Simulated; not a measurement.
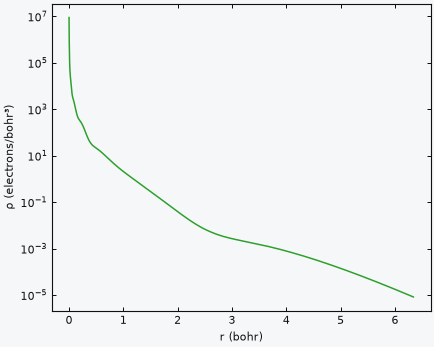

Figure 1. The electron density ρ(r) on a logarithmic scale. The density falls from 9.0×10⁶ electrons/bohr³ at the inner end (r = 0.00047 bohr) to 0.001 at r = 3.83 bohr, a common measure of the size of an atom or ion. The highest occupied orbital, 7d3/2 (⟨r⟩ = 3.30 bohr, −36.1 eV), is also the most diffuse and sets the fall-off far out: over the last part drawn ln ρ falls by 2.1 per bohr, against 2√(−2ε) = 3.3 for the pure exponential. The steps in the slope mark the shells; the radial density has its minima at 0.014, 0.057, 0.16 and 0.45 bohr.

Run report: Hs⁶⁺, atomic calculation

The hassium ion Hs⁶⁺ in the configuration [Rn] 5f14 6d1.5 7d0.5 (6d3/2: 1.5, 7d3/2: 0.5). Computed at this level: Dirac Kohn-Sham, AM05, spin-unpolarised, spherical densities, finite nucleus (the in-house radial solver).

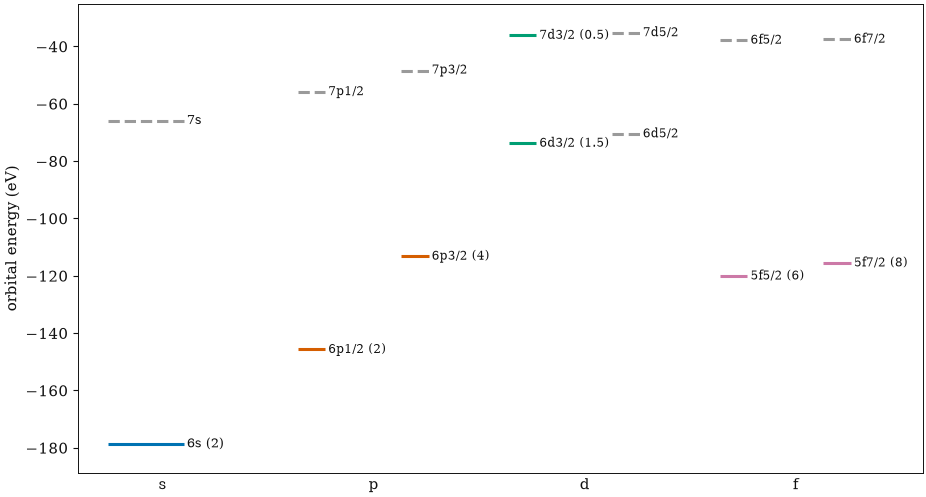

Figure 2. The outer levels are drawn (occupations in brackets, the lower j at the left of each column, empty levels dashed). The highest occupied level is 7d3/2 at −36.1 eV. The highest 6 occupied levels, from the top down, are 7d3/2 (−36.1 eV), 6d3/2 (−73.8 eV), 6p3/2 (−113.2 eV), 5f7/2 (−115.5 eV), 5f5/2 (−120.1 eV), 6p1/2 (−145.7 eV). The lowest empty level drawn is 6d5/2 at −70.5 eV, below the highest occupied one, so this filling isn't the aufbau one. Spin-orbit splittings: 7d 0.913 eV, 6f 0.366 eV, 7p 7.54 eV, 6d 3.28 eV. The order isn't aufbau: the empty 6d5/2, 7s and 7p1/2 levels lie under the highest occupied one.

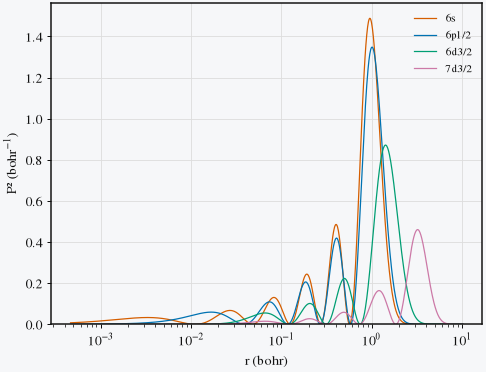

Figure 3. The radial probability densities P² (large components) of 6s, 6d3/2, 6p1/2 and 7d3/2. 6s: outer maximum at 0.954 bohr, ⟨r⟩ = 1.02 bohr, 5 nodes, eigenvalue −178.6 eV; 6p1/2: outer maximum at 1.01 bohr, ⟨r⟩ = 1.09 bohr, 4 nodes, eigenvalue −145.7 eV; 6d3/2: outer maximum at 1.42 bohr, ⟨r⟩ = 1.59 bohr, 3 nodes, eigenvalue −73.8 eV; 7d3/2: outer maximum at 3.22 bohr, ⟨r⟩ = 3.30 bohr, 4 nodes, eigenvalue −36.1 eV.

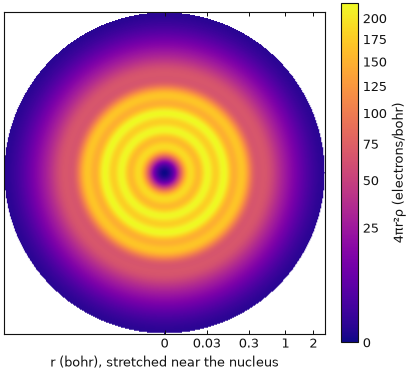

Figure 4. The radial density 4πr²ρ as a disc about the nucleus, with the radius drawn as r to the power 0.3. There are 5 maxima, at r = 0.00621, 0.0328, 0.0943, 0.224 and 0.514 bohr, parted by minima at 0.0143, 0.0574, 0.162 and 0.449 bohr, inside which lie 2.2, 10.6, 30.3 and 63.8 electrons. The outermost maximum rises little above the minimum before it. The configuration has 7 principal shells, so not every shell has a maximum of its own.

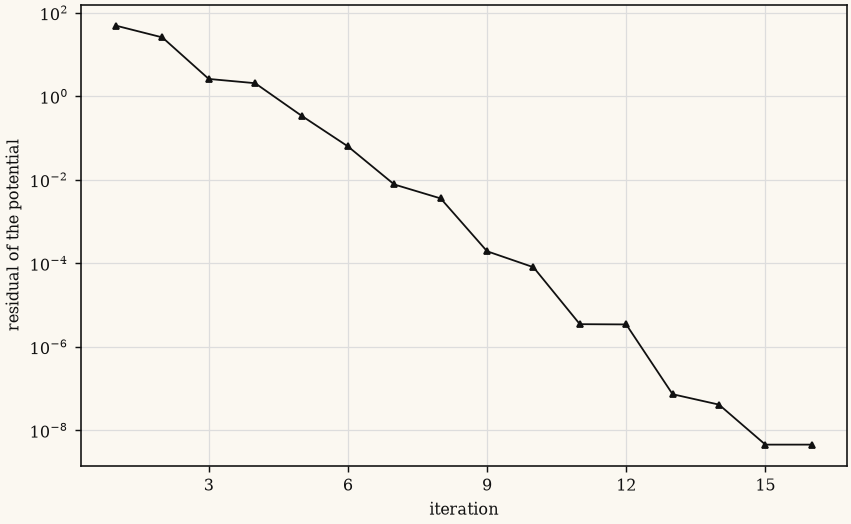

Figure 5. Convergence: residual of the potential against the iteration. The residual falls almost steadily, with no more than small rises or pauses. It goes from 50 to 4.6×10⁻⁹ in 16 steps.

These pictures come from the run below.

## The input
```
Z 108
configuration [Rn] 5f14 6d1.5 7d0.5 7s0 7p0 6f0
relativity Dirac
functional am05,am05
spin unpolarised
j_filling energy
nucleus finite rms 5.9666 fm
c 137.035999084
```

Energies in input and log are in hartree, lengths in bohr (the nuclear radius in fm).

Launched within a batch (the task file carries these settings):
```bash
python <driver script> task.json out
```

## Log
```
1s1/2   1   2.0000       -6373.61164446
2s1/2   1   2.0000       -1274.38476773
2p1/2   1   2.0000       -1239.71855798
2p3/2   1   4.0000        -915.53843959
3s1/2   1   2.0000        -339.69142521
3p1/2   1   2.0000        -322.90474831
3p3/2   1   4.0000        -245.19332869
3d3/2   1   4.0000        -218.77519648
3d5/2   1   6.0000        -204.87762009
4s1/2   1   2.0000         -96.72658814
4p1/2   1   2.0000         -88.62414481
4p3/2   1   4.0000         -66.80892131
4d3/2   1   4.0000         -54.11657534
4d5/2   1   6.0000         -50.45702660
4f5/2   1   6.0000         -33.74543180
4f7/2   1   8.0000         -32.68551654
5s1/2   1   2.0000         -26.05219864
5p1/2   1   2.0000         -22.51043760
5p3/2   1   4.0000         -16.43525660
5d3/2   1   4.0000         -11.26351752
5d5/2   1   6.0000         -10.38652167
5f5/2   1   6.0000          -4.41214834
5f7/2   1   8.0000          -4.24457214
6s1/2   1   2.0000          -6.56511879
6p1/2   1   2.0000          -5.35474621
6p3/2   1   4.0000          -4.15944564
6d3/2   1   1.5000          -2.71051323
6d5/2   1   0.0000          -2.58988610
7d3/2   1   0.5000          -1.32700853
7d5/2   1   0.0000          -1.29346222
7s1/2   1   0.0000          -2.42111429
7p1/2   1   0.0000          -2.05637025
7p3/2   1   0.0000          -1.77921517
6f5/2   1   0.0000          -1.38929932
6f7/2   1   0.0000          -1.37586237
Etot -42833.76140770419
Ekin 58786.70341083081
Encl -116183.93966205893
Eh 15194.255462250172
Exc -630.7806187262366
err 4.571522208950282e-09
it 16
```

## Summary

| quantity | value |
| --- | --- |
| outcome | converged |
| total energy | −42833.7614 hartree |
| kinetic energy | 58786.7034 hartree |
| electron–nucleus energy | −116183.9397 hartree |
| Hartree energy | 15194.2555 hartree |
| exchange–correlation energy | −630.780619 hartree |
| radius at density 0.001 e/bohr³ | 3.83 bohr |
| SCF iterations | 16 |
| hardware | 1 thread of Arm Neoverse N1, 77 GiB of memory available, shared host |

The run behind this took 0.32 s on one thread of Arm Neoverse N1. The machine was shared, so the time is rough.
